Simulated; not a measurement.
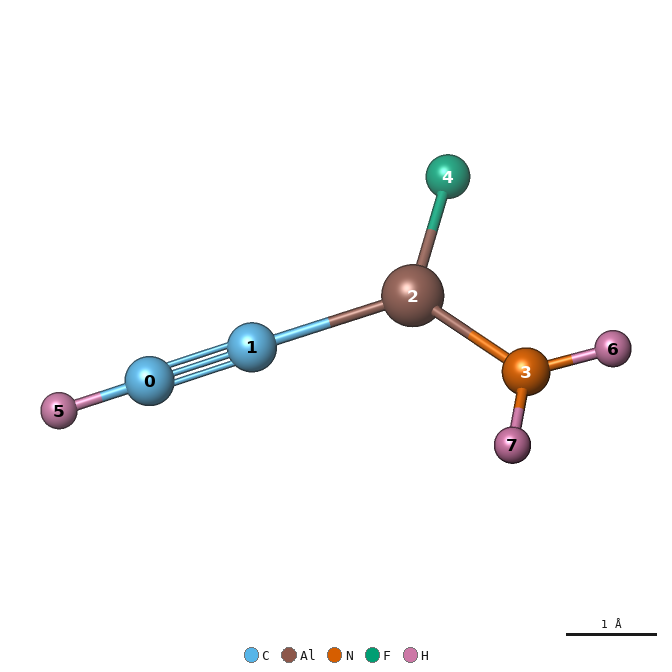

Starting geometry of the run. Atoms are numbered from 0, in the order of the input.

Input file:

```yaml
crystal:
  periodic: [false, false, false]
  atoms:
    - {symbol: C, position_ang: [-0.926572, 2.336032, -0.038512]}
    - {symbol: C, position_ang: [-0.255943, 1.329995, -0.031427]}
    - {symbol: Al, position_ang: [0.778197, -0.254845, -0.019651]}
    - {symbol: N, position_ang: [0.030144, -1.836822, 0.034773]}
    - {symbol: F, position_ang: [2.420630, -0.156474, -0.061286]}
    - {symbol: H, position_ang: [-1.514834, 3.225864, -0.044917]}
    - {symbol: H, position_ang: [0.525088, -2.713016, 0.043121]}
    - {symbol: H, position_ang: [-0.964610, -1.987835, 0.062100]}
basis:
  gaussian: {orbitals: "6-31G*"}
hamiltonian: {xc: {name: revPBE}, dispersion: d4}
md: {timestep: 1 fs, n_steps: 20, ensemble: nvt_nose_hoover, temperature: 700, initial_velocities: maxwell_boltzmann, seed: 408}
```

It was started with:

```sh
dft run in.yaml --threads 2 --pin off --events-out ev --progress --plain --max-ram 4352MiB
```

What the program printed (its end):

```
mean field -12923.75322565 eV, -474.9391710079 hartree, gradient 1.1e-5 eV, S^2 0.000000; 1 other end points of the search recorded, 0 dependent functions left out
the calculation of the forces begins
reference -12923.75327908 eV, -474.9391729717 hartree; 22, 22 occupied and 63, 63 virtual orbitals, 966 factors
md step    20: t =    20.00 fs  T =   558.3 K  F+E_penalty+E_count = -12924.14503292 eV  E_kin = 0.433029 eV  conserved = -12923.71631768 eV  (28 SCF iters, 5 dispersion substeps)
Total energy: -12924.14508636 eV, -474.9535716235 hartree
Atom 0 at    -0.991100     2.402668     0.003047 Å, force     1.376424    -1.224719     0.036859 eV/Å
Atom 1 at    -0.226492     1.411709    -0.086460 Å, force    -1.377894     1.229712     0.122290 eV/Å
Atom 2 at     0.747016    -0.237768    -0.075315 Å, force     0.365854    -0.774794     0.268287 eV/Å
Atom 3 at     0.081159    -1.930419     0.088587 Å, force     1.146647     1.265987    -0.173774 eV/Å
Atom 4 at     2.434814    -0.205533    -0.022533 Å, force    -0.351642     0.144074    -0.111550 eV/Å
Atom 5 at    -1.491938     3.351811     0.162196 Å, force    -0.013057    -0.282639    -0.154386 eV/Å
Atom 6 at     0.729321    -2.734577     0.003856 Å, force    -0.934001     0.321682     0.070431 eV/Å
Atom 7 at    -0.915382    -2.091781     0.066591 Å, force    -0.212332    -0.679303    -0.058155 eV/Å
Dipole moment:    -0.458151    -0.097519    -0.049680 e Å
```

Self-consistency was reached.

The calculation behind this (8 atoms in its input) took 26 s of wall time on 2 threads of Arm Neoverse V2. The host was shared, and the program was a development build.
